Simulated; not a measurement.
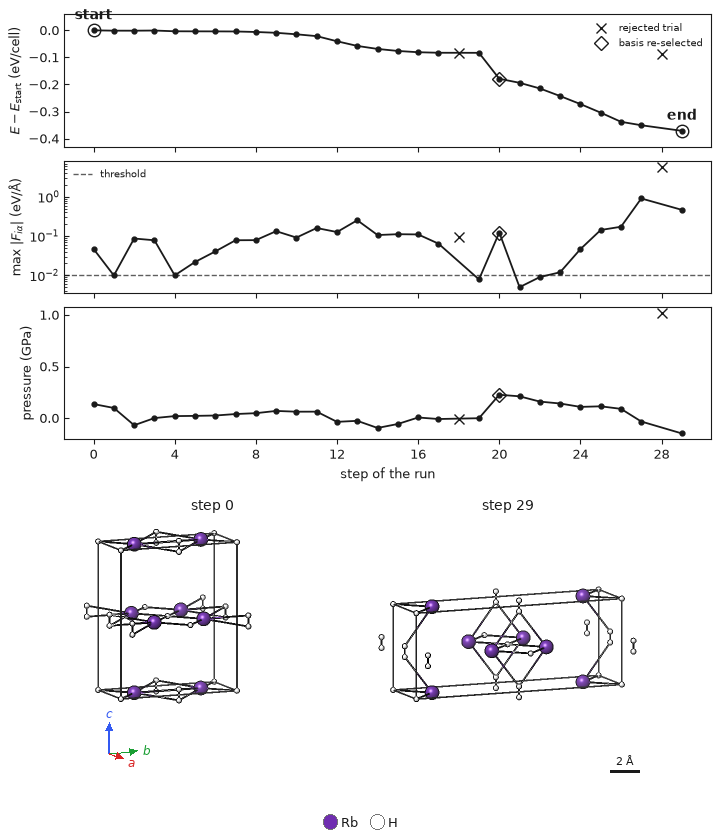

First and last geometry of a relaxation of crystalline Rb$_{2}$H$_{3}$ (a generated structure, set up in Immm), with the history of the run. Style: ball-and-stick. Shown: the conventional cell (2 times the calculation's cell), slightly off an axis. Lengths and directions refer to the drawn axes.

Theory: DFT PBE, scalar-relativistic, plane waves, PAW. Set-up: plane-wave cutoff 420 eV; k-point mesh 10 × 10 × 10; occupations gaussian; smearing width 0.1 eV; no spin polarisation; cell and atoms relaxed; force threshold 0.01 eV/Å; at most 80 steps.

### Did the run converge, and what did it change?

The run was cut off at its time limit before the relaxation converged, so the last structure is only a point on the way. The largest moves relative to the cell, 1.25 Å, are those of Rb atoms. Largest moves by element: Rb 1.25 Å, H 0.16 Å. The drawn cell changes as follows: a 4.064 → 4.134 Å (+1.7 %), b 8.776 → 15.546 Å (+77.2 %), c 10.496 → 6.071 Å (−42.2 %); the volume changes by +4.2 %. Near-neighbour distances that change, for instance: H–Rb 3.259 → 6.083 Å, H–Rb 5.204 → 3.361 Å, H–Rb 2.761 → 2.922 Å, H–H 0.783 → 0.767 Å. Bond angles that change, for instance: H–Rb–H 94.8° → 90.1°, Rb–H–Rb 94.8° → 90.1°, Rb–H–Rb 85.2° → 89.9°. The space group stays Immm (No. 71). After 26 accepted moves (29 points after the start) the energy has fallen by 0.371 eV per cell of the calculation. Largest force component: 0.047 eV/Å at the start, 0.47 eV/Å at the end. Pressure: 0.14 GPa at the start and −0.15 GPa at the end. The line search rejected the trial steps at points 18, 28 of the run. At 1 point the geometry stayed and the basis and grid were re-selected for the new cell (energy shift of 95.9 meV per cell of the calculation at most each time). Cost: 38 min on 1 thread of Intel(R) Xeon(R) Processor @ 2.50GHz (Skylake/Cascade Lake), with other jobs on the host, peak memory 0.89 GiB.
